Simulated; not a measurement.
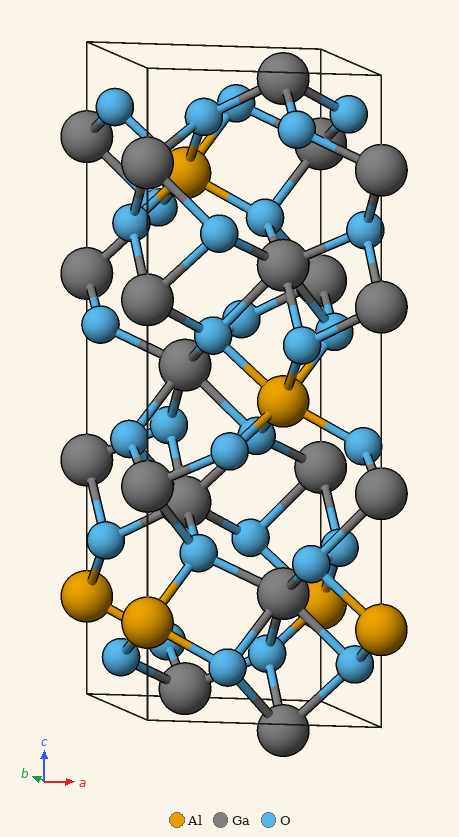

The crystal in a ball-and-stick representation, seen slightly off an axis. The conventional unit cell is outlined; an atom on or near a face, edge or corner is repeated at each equivalent position.

AlGa$_{3}$O$_{6}$, space group R3 (No. 146), a = 4.929 Å, b = 4.929 Å, c = 13.325 Å, α = 90.00°, β = 90.00°, γ = 120.00°. The structure comes from a structure type filled with these elements by a generator (whether the compound takes this form wasn't checked). Earlier steps of the study may have refined or changed the cell and positions. It was run through an electronic-structure code as a DFT input.

This one geometry was computed with an electronic-structure code (DFT, plane waves, PAW) at five levels of theory: PBE, HSE06, PBE with spin-orbit coupling, PBE0 and r2SCAN. It was relaxed beforehand with r2SCAN.

Which level gives the highest pressure at this volume, and what does that say about its equilibrium volume?

Highest: PBE (9.0 GPa) and PBE with spin-orbit coupling (9.0 GPa), which points to the largest equilibrium volume. Lowest, with the smallest volume: HSE06 (-0.5 GPa) and PBE0 (-0.6 GPa). Levels within 0.5 GPa of each other can't be told apart.

How does the band gap change with the level of theory?

PBE with spin-orbit coupling: a gap of 3.48 eV, indirect; PBE: a gap of 3.48 eV, indirect; r2SCAN: a gap of 4.20 eV, indirect; HSE06: a gap of 5.27 eV, indirect; PBE0: a gap of 5.99 eV, indirect.

Collect the results in a table.

| level | cutoff (eV) | k-mesh of the run's cell | gap (eV) | pressure (GPa) |
| --- | --- | --- | --- | --- |
| PBE | 420 | 6×6×6 | 3.48 | 9.0 |
| HSE06 | 420 | 4×4×4 | 5.27 | -0.5 |
| PBE with spin-orbit coupling | 420 | 6×6×6 | 3.48 | 9.0 |
| PBE0 | 420 | 4×4×4 | 5.99 | -0.6 |
| r2SCAN | 500 | 6×6×6 | 4.20 | 0.0 |

Gaps are taken on the k-mesh, the band path or extra points of each run.

Time and hardware: 5 timed runs behind this (inputs of 10 atoms) took 16 to 67 s of wall time each (median 21 s), on 2 threads of AMD EPYC 7R13 (Zen 3), plus one NVIDIA H100 GPU for 3 of the runs. Among them: PBE band structure, 16 s on 2 threads; r2SCAN single point, 21 s on 2 threads; HSE06 single point, 63 s on one NVIDIA H100 GPU, with 2 threads; PBE0 single point, 67 s on one NVIDIA H100 GPU, with 2 threads. The times give a sense of scale, and aren't a controlled comparison. The hosts were shared with other jobs. The program was a development build.
